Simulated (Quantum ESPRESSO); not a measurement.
# NaCl, rock salt type, strained in the (001) plane, stepped through biaxial strain in the plane, part 4 of 6

Aim: how the results for NaCl, rock salt type, strained in the (001) plane change with biaxial strain in the plane.

Quantum ESPRESSO 7.5; plane-wave DFT, PBE, GBRV ultrasoft pseudopotentials.

So far. Step 3 (Relaxing cell and ions, -4 %):  The last row is no step: it is a fresh SCF in the final cell with a new plane-wave basis, -0 meV from the row before. Step 6 (Variable-cell relaxation, -3 %):  The last row is no step: it is a fresh SCF in the final cell with a new plane-wave basis, -0 meV from the row before.

## (7) Self-consistent run, -3 %

The input, m1.scf.in:

```
&control
  prefix = 'm1.scf'
  outdir = './out'
  pseudo_dir = './pseudo'
  calculation = 'scf'
  tprnfor = .true.
/
&system
  ibrav = 0
  nat = 4
  ntyp = 2
  ecutwfc = 40
  ecutrho = 200
  occupations = 'fixed'
  nbnd = 20
/
&electrons
  conv_thr = 1e-09
  mixing_beta = 0.6
  electron_maxstep = 120
/
ATOMIC_SPECIES
  Na  22.9898  na_pbe_v1.5.uspp.F.UPF
  Cl  35.4500  cl_pbe_v1.4.uspp.F.UPF
CELL_PARAMETERS angstrom
  3.90973960200000 0.00000000000000 0.00000000000000
  0.00000000000000 3.90973960200000 0.00000000000000
  0.00000000000000 0.00000000000000 5.79131871800000
ATOMIC_POSITIONS crystal
  Na  0.000000000000 0.000000000000 0.000000000000
  Cl  0.500000000000 0.500000000000 0.000000000000
  Na  0.500000000000 0.500000000000 0.500000000000
  Cl  0.000000000000 0.000000000000 0.500000000000
K_POINTS automatic
  6 6 6 0 0 0
```

The run is started by

```sh
> OMP_NUM_THREADS=1 mpirun -n 4 pw.x -nk 4 -in m1.scf.in > m1.scf.out
```

The log of the run:

```text
[banner, memory and clock lines left out]
Program PWSCF v.7.5 starts
[...]
Message from routine setup:
[...]
number of electrons       =        32.00
     number of Kohn-Sham states=           20
     kinetic-energy cutoff     =      40.0000  Ry
     charge density cutoff     =     200.0000  Ry
[...]
number of k points=    40
[...]
Dense  grid:    28565 G-vectors     FFT dimensions: (  36,  36,  50)
[...]
negative rho (up, down):  3.109E-02 0.000E+00
     Starting wfcs are   18 randomized atomic wfcs +    2 random wfcs
[...]
negative rho (up, down):  3.201E-02 0.000E+00
[...]
estimated scf accuracy    <       0.10056691 Ry
[...]
negative rho (up, down):  3.104E-02 0.000E+00
[...]
estimated scf accuracy    <       0.00846953 Ry
[...]
negative rho (up, down):  3.032E-02 0.000E+00
[...]
estimated scf accuracy    <       0.00077093 Ry
[...]
negative rho (up, down):  3.039E-02 0.000E+00
[...]
estimated scf accuracy    <       0.00003799 Ry
[...]
negative rho (up, down):  3.039E-02 0.000E+00
[...]
estimated scf accuracy    <       0.00000215 Ry
[...]
negative rho (up, down):  3.037E-02 0.000E+00
[...]
estimated scf accuracy    <       0.00000110 Ry
[...]
negative rho (up, down):  3.037E-02 0.000E+00
[...]
estimated scf accuracy    <          4.8E-09 Ry
[...]
negative rho (up, down):  3.037E-02 0.000E+00
[...]
highest occupied, lowest unoccupied level (ev):     1.1147    6.2539
!    total energy              =    -257.80504858 Ry
     estimated scf accuracy    <          4.1E-10 Ry
[...]
one-electron contribution =    -162.48954868 Ry
     hartree contribution      =      90.62642607 Ry
     xc contribution           =     -47.82124931 Ry
     ewald contribution        =    -138.12067666 Ry
     convergence has been achieved in   8 iterations
     negative rho (up, down):  3.037E-02 0.000E+00
[...]
Total force =     0.000000     Total SCF correction =     0.000000
[...]
```

Run time: 7.8 s. Hardware: 4 MPI ranks of Intel Xeon Platinum 8375C at 2.90GHz (Ice Lake), shared host; peak memory 0.37 GiB; 30 s of CPU time.

Numbers from this step:

```
free energy                          : -3507.6164 eV
conduction bottom, on the run's zero : 6.254 eV
gap by band count                    : 5.139 eV
```

## (8) Complex bands with pwcond.x, -3 %

The input, m1.cbs.in:

```
&inputcond
  outdir = './out'
  prefixl = 'm1.scf'
  band_file = 'm1.cbs'
  ikind = 0
  ewind = 4.0
  epsproj = 1e-05
  nz1 = 7
  energy0 = 7.5
  denergy = -0.15
/
3
  0.00000000 0.00000000 1.00000000
  0.50000000 0.00000000 1.00000000
  0.50000000 0.50000000 1.00000000
58
```

The run is started by

```sh
> OMP_NUM_THREADS=1 mpirun -n 4 pwcond.x -in m1.cbs.in > m1.cbs.out
```

The log of the run:

```text
[banner, memory and clock lines left out]
Program PWCOND v.7.5 starts
[citation notice left out]

[...]
./out/m1.scf.save/

[...]
negative rho (up, down):  3.037E-02 0.000E+00
     Reading collected, re-writing distributed wavefunctions

===== INPUT FILE containing the left lead =====

     GEOMETRY:

     lattice parameter (alat)  =       7.3883  a.u.
     the volume                =     597.4062 (a.u.)^3
     the cross section         =      54.5875 (a.u.)^2
     l of the unit cell        =       1.4813 (alat)
[...]
Right moving states:
   k1(2pi/a)   k2(2pi/a)   E-Ef (eV)
  -0.2467466  -0.0000000  -0.9000000
  -0.2467466  -0.0000000  -0.9000000
 Left moving states:
   k1(2pi/a)   k2(2pi/a)   E-Ef (eV)
   0.2467466  -0.0000000  -0.9000000
   0.2467466  -0.0000000  -0.9000000

---  E-Ef =   -1.0500000  k =    0.5000000   0.5000000
---  ie =         58  ik =          3
 Nchannels of the left tip =            2
 Right moving states:
   k1(2pi/a)   k2(2pi/a)   E-Ef (eV)
  -0.3557275  -0.0000000  -1.0500000
  -0.3557275  -0.0000000  -1.0500000
 Left moving states:
   k1(2pi/a)   k2(2pi/a)   E-Ef (eV)
   0.3557275  -0.0000000  -1.0500000
   0.3557275  -0.0000000  -1.0500000

[...]
```

Wall time 1.8 min (4 MPI ranks); peak memory 0.28 GiB; 7.3 min of CPU time.

K across = (0, 0) in the cell's reciprocal vectors; values within 0.0025 1/Å of each other count once, columns are sorted by size at each energy, a dash where no further value was kept. Table of Im kz of the slowest decaying states by energy, zero at the highest filled level of the SCF mesh:

| energy (eV) | decay 1 (Å⁻¹) | decay 2 (Å⁻¹) | decay 3 (Å⁻¹) |
| --- | --- | --- | --- |
| -1.05 | 0.64 | 0.879 | 1.59 |
| 0.00 | 0.024 | 0.151 | 0.879 |
| 1.05 | 0.335 | 0.695 | 0.859 |
| 1.95 | 0.382 | 0.805 | 0.829 |
| 3.00 | 0.372 | 0.78 | 0.855 |
| 4.05 | 0.3 | 0.716 | 0.864 |
| 4.95 | 0.137 | 0.645 | 0.851 |
| 6.00 | 0.534 | 0.782 | 0.817 |
| 7.05 | 0.349 | 0.562 | 0.762 |

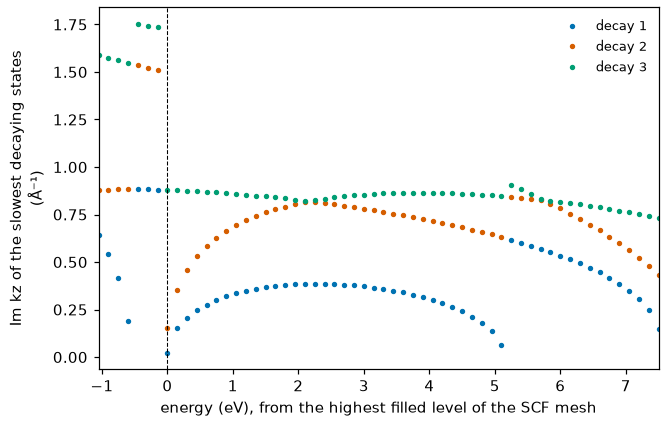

Im kz of the slowest decaying states, plotted against energy.

## (9) Relaxing cell and ions, 3 %

The input, m7.relax.in:

```
&control
  prefix = 'm7.relax'
  outdir = './out'
  pseudo_dir = './pseudo'
  nstep = 40
  forc_conv_thr = 0.001
  calculation = 'vc-relax'
/
&system
  ibrav = 0
  nat = 4
  ntyp = 2
  ecutwfc = 50
  ecutrho = 250
  occupations = 'fixed'
/
&electrons
  conv_thr = 1e-10
  mixing_beta = 0.6
  electron_maxstep = 120
/
&ions
/
&cell
  cell_dofree = 'z'
  press_conv_thr = 0.3
/
ATOMIC_SPECIES
  Na  22.9898  na_pbe_v1.5.uspp.F.UPF
  Cl  35.4500  cl_pbe_v1.4.uspp.F.UPF
CELL_PARAMETERS angstrom
  4.15157916552000 0.00000000000000 0.00000000000000
  0.00000000000000 4.15157916552000 0.00000000000000
  0.00000000000000 0.00000000000000 5.70021677800000
ATOMIC_POSITIONS crystal
  Na  0.000000000000 0.000000000000 0.000000000000
  Cl  0.500000000000 0.500000000000 0.000000000000
  Na  0.500000000000 0.500000000000 0.500000000000
  Cl  0.000000000000 0.000000000000 0.500000000000
K_POINTS automatic
  6 6 6 0 0 0
```

The run is started by

```sh
> OMP_NUM_THREADS=1 mpirun -n 4 pw.x -nk 4 -in m7.relax.in > m7.relax.out
```

The log of the run:

```text
[banner, memory and clock lines left out]
Program PWSCF v.7.5 starts
[...]
Message from routine setup:
[...]
number of electrons       =        32.00
     number of Kohn-Sham states=           16
     kinetic-energy cutoff     =      50.0000  Ry
     charge density cutoff     =     250.0000  Ry
[...]
number of k points=    40
[...]
Dense  grid:    44199 G-vectors     FFT dimensions: (  40,  40,  60)
[...]
negative rho (up, down):  3.058E-02 0.000E+00
     Starting wfcs are   18 randomized atomic wfcs
[...]
negative rho (up, down):  3.138E-02 0.000E+00
[...]
estimated scf accuracy    <       0.11907403 Ry
[...]
negative rho (up, down):  3.039E-02 0.000E+00
[...]
estimated scf accuracy    <       0.01264692 Ry
[...]
negative rho (up, down):  2.957E-02 0.000E+00
[...]
estimated scf accuracy    <       0.00104824 Ry
[...]
negative rho (up, down):  2.966E-02 0.000E+00
[...]
estimated scf accuracy    <       0.00030965 Ry
[...]
negative rho (up, down):  2.975E-02 0.000E+00
[...]
estimated scf accuracy    <       0.00003967 Ry
[...]
negative rho (up, down):  2.971E-02 0.000E+00
[...]
estimated scf accuracy    <       0.00002067 Ry
[...]
negative rho (up, down):  2.970E-02 0.000E+00
[...]
estimated scf accuracy    <       0.00000042 Ry
[...]
negative rho (up, down):  2.969E-02 0.000E+00
[...]
estimated scf accuracy    <          3.2E-09 Ry
[...]
negative rho (up, down):  2.968E-02 0.000E+00
[...]
estimated scf accuracy    <          8.3E-09 Ry
[...]
negative rho (up, down):  2.969E-02 0.000E+00
[...]
estimated scf accuracy    <          2.7E-10 Ry
[...]
negative rho (up, down):  2.969E-02 0.000E+00
[...]
highest occupied level (ev):     0.3642
!    total energy              =    -257.80608720 Ry
     estimated scf accuracy    <          5.0E-13 Ry
[...]
one-electron contribution =    -170.01679636 Ry
     hartree contribution      =      93.42003317 Ry
     xc contribution           =     -47.74625864 Ry
     ewald contribution        =    -133.46306537 Ry
     convergence has been achieved in  11 iterations
     negative rho (up, down):  2.969E-02 0.000E+00
[...]
Total force =     0.000000     Total SCF correction =     0.000000
[...]
negative rho (up, down):  2.969E-02 0.000E+00
[...]
negative rho (up, down):  2.968E-02 0.000E+00
[...]
negative rho (up, down):  2.968E-02 0.000E+00
[...]
estimated scf accuracy    <       0.00000015 Ry
[...]
negative rho (up, down):  2.968E-02 0.000E+00
[...]
estimated scf accuracy    <       0.00000001 Ry
[...]
negative rho (up, down):  2.968E-02 0.000E+00
[...]
estimated scf accuracy    <          9.9E-10 Ry
[...]
negative rho (up, down):  2.968E-02 0.000E+00
[...]
highest occupied level (ev):     0.3718
!    total energy              =    -257.80611828 Ry
     estimated scf accuracy    <          6.9E-11 Ry
[...]
one-electron contribution =    -169.94261785 Ry
     hartree contribution      =      93.39280273 Ry
     xc contribution           =     -47.74704921 Ry
     ewald contribution        =    -133.50925394 Ry
     convergence has been achieved in   4 iterations
     negative rho (up, down):  2.968E-02 0.000E+00
[...]
Total force =     0.000000     Total SCF correction =     0.000000
[...]
negative rho (up, down):  2.968E-02 0.000E+00
[...]
WARNING: bfgs curvature condition failed, Theta= 0.864
[...]
negative rho (up, down):  2.967E-02 0.000E+00
[...]
negative rho (up, down):  2.968E-02 0.000E+00
[...]
estimated scf accuracy    <       0.00000018 Ry
[...]
negative rho (up, down):  2.968E-02 0.000E+00
[...]
estimated scf accuracy    <       0.00000001 Ry
[...]
negative rho (up, down):  2.968E-02 0.000E+00
[...]
estimated scf accuracy    <          1.2E-09 Ry
[...]
negative rho (up, down):  2.968E-02 0.000E+00
[...]
estimated scf accuracy    <          8.3E-11 Ry
[...]
negative rho (up, down):  2.968E-02 0.000E+00
[...]
estimated scf accuracy    <          7.6E-12 Ry
[...]
negative rho (up, down):  2.968E-02 0.000E+00
[...]
highest occupied level (ev):     0.3802
!    total energy              =    -257.80614963 Ry
     estimated scf accuracy    <          3.8E-13 Ry
[...]
one-electron contribution =    -169.86119317 Ry
     hartree contribution      =      93.36299832 Ry
     xc contribution           =     -47.74793988 Ry
     ewald contribution        =    -133.56001491 Ry
     convergence has been achieved in   6 iterations
     negative rho (up, down):  2.968E-02 0.000E+00
[...]
Total force =     0.000000     Total SCF correction =     0.000000
[...]
negative rho (up, down):  2.968E-02 0.000E+00
[...]
negative rho (up, down):  2.967E-02 0.000E+00
[...]
negative rho (up, down):  2.967E-02 0.000E+00
[...]
estimated scf accuracy    <       0.00000042 Ry
[...]
negative rho (up, down):  2.967E-02 0.000E+00
[...]
estimated scf accuracy    <       0.00000003 Ry
[...]
negative rho (up, down):  2.967E-02 0.000E+00
[...]
estimated scf accuracy    <          2.9E-09 Ry
[...]
negative rho (up, down):  2.967E-02 0.000E+00
[...]
estimated scf accuracy    <          1.9E-10 Ry
[...]
negative rho (up, down):  2.967E-02 0.000E+00
[...]
estimated scf accuracy    <          1.6E-11 Ry
[...]
negative rho (up, down):  2.967E-02 0.000E+00
[...]
estimated scf accuracy    <          1.8E-12 Ry
[...]
negative rho (up, down):  2.967E-02 0.000E+00
[...]
highest occupied level (ev):     0.3929
!    total energy              =    -257.80619102 Ry
     estimated scf accuracy    <          4.7E-13 Ry
[...]
one-electron contribution =    -169.73928447 Ry
     hartree contribution      =      93.31843550 Ry
     xc contribution           =     -47.74927781 Ry
     ewald contribution        =    -133.63606425 Ry
     convergence has been achieved in   7 iterations
     negative rho (up, down):  2.967E-02 0.000E+00
[...]
Total force =     0.000000     Total SCF correction =     0.000000
[...]
negative rho (up, down):  2.967E-02 0.000E+00
[...]
negative rho (up, down):  2.965E-02 0.000E+00
[...]
negative rho (up, down):  2.965E-02 0.000E+00
[...]
estimated scf accuracy    <       0.00000097 Ry
[...]
negative rho (up, down):  2.966E-02 0.000E+00
[...]
estimated scf accuracy    <       0.00000008 Ry
[...]
negative rho (up, down):  2.966E-02 0.000E+00
[...]
estimated scf accuracy    <          7.5E-09 Ry
[...]
negative rho (up, down):  2.966E-02 0.000E+00
[...]
estimated scf accuracy    <          4.9E-10 Ry
[...]
negative rho (up, down):  2.966E-02 0.000E+00
[...]
estimated scf accuracy    <          4.2E-11 Ry
[...]
negative rho (up, down):  2.966E-02 0.000E+00
[...]
estimated scf accuracy    <          1.1E-11 Ry
[...]
negative rho (up, down):  2.966E-02 0.000E+00
[...]
estimated scf accuracy    <          1.1E-12 Ry
[...]
negative rho (up, down):  2.966E-02 0.000E+00
[...]
highest occupied level (ev):     0.4120
!    total energy              =    -257.80624005 Ry
     estimated scf accuracy    <          5.8E-15 Ry
[...]
one-electron contribution =    -169.55701691 Ry
     hartree contribution      =      93.25202156 Ry
     xc contribution           =     -47.75131631 Ry
     ewald contribution        =    -133.74992839 Ry
     convergence has been achieved in   8 iterations
     negative rho (up, down):  2.966E-02 0.000E+00
[...]
Total force =     0.000000     Total SCF correction =     0.000000
[...]
negative rho (up, down):  2.966E-02 0.000E+00
[...]
negative rho (up, down):  2.963E-02 0.000E+00
[...]
negative rho (up, down):  2.963E-02 0.000E+00
[...]
estimated scf accuracy    <       0.00000212 Ry
[...]
negative rho (up, down):  2.964E-02 0.000E+00
[...]
estimated scf accuracy    <       0.00000018 Ry
[...]
negative rho (up, down):  2.964E-02 0.000E+00
[...]
estimated scf accuracy    <       0.00000002 Ry
[...]
negative rho (up, down):  2.964E-02 0.000E+00
[...]
estimated scf accuracy    <          1.0E-09 Ry
[...]
negative rho (up, down):  2.964E-02 0.000E+00
[...]
estimated scf accuracy    <          8.8E-11 Ry
[...]
negative rho (up, down):  2.964E-02 0.000E+00
[...]
estimated scf accuracy    <          1.6E-11 Ry
[...]
negative rho (up, down):  2.964E-02 0.000E+00
[...]
estimated scf accuracy    <          2.7E-12 Ry
[...]
negative rho (up, down):  2.964E-02 0.000E+00
[...]
highest occupied level (ev):     0.4408
!    total energy              =    -257.80628298 Ry
     estimated scf accuracy    <          7.4E-14 Ry
[...]
one-electron contribution =    -169.28495519 Ry
     hartree contribution      =      93.15335485 Ry
     xc contribution           =     -47.75443930 Ry
     ewald contribution        =    -133.92024334 Ry
     convergence has been achieved in   8 iterations
     negative rho (up, down):  2.964E-02 0.000E+00
[...]
Total force =     0.000000     Total SCF correction =     0.000000
[...]
negative rho (up, down):  2.964E-02 0.000E+00
[...]
negative rho (up, down):  2.962E-02 0.000E+00
[...]
negative rho (up, down):  2.962E-02 0.000E+00
[...]
estimated scf accuracy    <       0.00000089 Ry
[...]
negative rho (up, down):  2.962E-02 0.000E+00
[...]
estimated scf accuracy    <       0.00000007 Ry
[...]
negative rho (up, down):  2.962E-02 0.000E+00
[...]
estimated scf accuracy    <          6.6E-09 Ry
[...]
negative rho (up, down):  2.962E-02 0.000E+00
[...]
estimated scf accuracy    <          4.3E-10 Ry
[...]
negative rho (up, down):  2.962E-02 0.000E+00
[...]
estimated scf accuracy    <          3.8E-11 Ry
[...]
negative rho (up, down):  2.962E-02 0.000E+00
[...]
estimated scf accuracy    <          8.5E-12 Ry
[...]
negative rho (up, down):  2.962E-02 0.000E+00
[...]
estimated scf accuracy    <          1.1E-12 Ry
[...]
negative rho (up, down):  2.962E-02 0.000E+00
[...]
highest occupied level (ev):     0.4593
!    total energy              =    -257.80629033 Ry
     estimated scf accuracy    <          1.0E-14 Ry
[...]
one-electron contribution =    -169.11187178 Ry
     hartree contribution      =      93.09088211 Ry
     xc contribution           =     -47.75647778 Ry
     ewald contribution        =    -134.02882287 Ry
     convergence has been achieved in   8 iterations
     negative rho (up, down):  2.962E-02 0.000E+00
[...]
Total force =     0.000000     Total SCF correction =     0.000000
[...]
negative rho (up, down):  2.962E-02 0.000E+00
[...]
number of electrons       =        32.00
     number of Kohn-Sham states=           16
     kinetic-energy cutoff     =      50.0000  Ry
     charge density cutoff     =     250.0000  Ry
[...]
number of k points=    40
[...]
Dense  grid:    43685 G-vectors     FFT dimensions: (  40,  40,  54)
[...]
negative rho (up, down):  3.094E-02 0.000E+00
     Starting wfcs are   18 randomized atomic wfcs
[...]
negative rho (up, down):  3.154E-02 0.000E+00
[...]
estimated scf accuracy    <       0.10872879 Ry
[...]
negative rho (up, down):  3.061E-02 0.000E+00
[...]
estimated scf accuracy    <       0.00945076 Ry
[...]
negative rho (up, down):  2.994E-02 0.000E+00
[...]
estimated scf accuracy    <       0.00082005 Ry
[...]
negative rho (up, down):  3.002E-02 0.000E+00
[...]
estimated scf accuracy    <       0.00006053 Ry
[...]
negative rho (up, down):  3.008E-02 0.000E+00
[...]
estimated scf accuracy    <       0.00000576 Ry
[...]
negative rho (up, down):  3.006E-02 0.000E+00
[...]
estimated scf accuracy    <       0.00000523 Ry
[...]
negative rho (up, down):  3.005E-02 0.000E+00
[...]
estimated scf accuracy    <       0.00000074 Ry
[...]
negative rho (up, down):  3.004E-02 0.000E+00
[...]
estimated scf accuracy    <       0.00000001 Ry
[...]
negative rho (up, down):  3.004E-02 0.000E+00
[...]
estimated scf accuracy    <          8.9E-10 Ry
[...]
negative rho (up, down):  3.004E-02 0.000E+00
[...]
estimated scf accuracy    <          4.7E-10 Ry
[...]
negative rho (up, down):  3.004E-02 0.000E+00
[...]
estimated scf accuracy    <          8.1E-11 Ry
[...]
negative rho (up, down):  3.004E-02 0.000E+00
[...]
estimated scf accuracy    <          1.9E-12 Ry
[...]
negative rho (up, down):  3.004E-02 0.000E+00
[...]
```

Elapsed: 71 s, on 4 MPI ranks; peak memory 0.48 GiB; 4.7 min of CPU time.

Relaxation path:

| step | energy less that of the first step (eV) | largest force (eV/Å) | volume (Å³) |
| --- | --- | --- | --- |
| 1 | 0.0000 | 0.0000 | 98.25 |
| 2 | -0.0004 | 0.0000 | 98.14 |
| 3 | -0.0008 | 0.0000 | 98.02 |
| 4 | -0.0014 | 0.0000 | 97.84 |
| 5 | -0.0021 | 0.0000 | 97.57 |
| 6 | -0.0027 | 0.0000 | 97.17 |
| 7 | -0.0028 | 0.0000 | 96.91 |
| 8 | -0.0025 | 0.0000 | 96.91 |

| conventional cell, symmetrised | before | after | change |
| --- | --- | --- | --- |
| a (Å) | 4.152 | 4.152 | +0.0 % |
| b (Å) | 4.152 | 4.152 | +0.0 % |
| c (Å) | 5.700 | 5.623 | -1.4 % |
| volume (Å³/atom) | 24.56 | 24.23 | -1.4 % |

The relaxed structure:

```xyz
4
Lattice="4.1516 0.0000 0.0000 0.0000 4.1516 0.0000 0.0000 0.0000 5.6228" Properties=species:S:1:pos:R:3 pbc="T T T"
Na    0.0000    0.0000    0.0000
Cl    2.0758    2.0758    0.0000
Na    2.0758    2.0758    2.8114
Cl    0.0000    0.0000    2.8114
```

 The last row is no step: it is a fresh SCF in the final cell with a new plane-wave basis, +0 meV from the row before.

Read from the output:

- free energy: -3507.6330 eV
- valence top, on the run's zero: 0.4593 eV

(Part 4 of 6 ends here.)

[Logs are printed without paths, hosts, clocks, repeated set-up lines and the standing remarks that a program may print on its own settings, such as how far it seeks lower states.]

[Hosts, paths, dates, database ids (printed as entryN), source tags and the programs' standing remarks are cut or masked in the printed files.]

[Maps of the electrostatic potential energy from the unnamed code leave out the sawtooth potential of an applied field or a dipole correction, so their vacuum need not be flat; planar profiles and work functions include it.]
